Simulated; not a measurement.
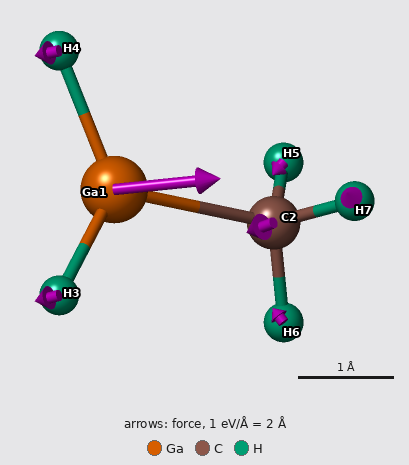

Starting geometry of CH$_{5}$Ga with the computed forces as purple arrows. The picture is a ball-and-stick view, seen at a tilt.

Computed with RKS PBE0-D4/def2-TZVP.

The input:
```yaml
crystal:
  periodic: [false, false, false]
  atoms:
    - {symbol: Ga, position_ang: [-0.874974, -0.559639, -0.348682]}
    - {symbol: C, position_ang: [0.935909, -0.434154, 0.450502]}
    - {symbol: H, position_ang: [-1.018026, -0.834604, -1.889664]}
    - {symbol: H, position_ang: [-2.127682, -0.648550, 0.596413]}
    - {symbol: H, position_ang: [0.943967, 0.123948, 1.390998]}
    - {symbol: H, position_ang: [1.669759, -0.000711, -0.234896]}
    - {symbol: H, position_ang: [1.291418, -1.442191, 0.686467]}
basis:
  gaussian: {orbitals: def2-TZVP}
hamiltonian: {xc: pbe0, dispersion: d4}
relax: {f_tol: 0.005, max_steps: 200}
```

Run as
```bash
dft run in.yaml --threads 4 --pin off --events-out ev --progress --plain --max-ram 9574MiB
```

Q: Is this structure relaxed? If not, where do the atoms go?

A: It isn't relaxed: the largest force vector, on Ga1, is 0.59 eV/Å. The final displacements follow the starting forces only in part (cosine between the two patterns 0.70). The largest move after the best rigid fit is that of Ga1, 0.069 Å. Largest moves by element: Ga 0.069 Å, H 0.035 Å, C 0.013 Å. Some distances before and after: Ga1–C2 1.983 → 1.966 Å. The energy falls by 2.24 kJ/mol in 3 geometry steps. The largest force component goes from 0.42 to 0.0028 eV/Å.

Run time: the PBE0-D4/def2-TZVP relaxation behind this (7 atoms in its input) took 6.5 s of wall time on 4 threads of Intel Xeon at 2.7 GHz. The host was shared with other jobs. The program was a development build.
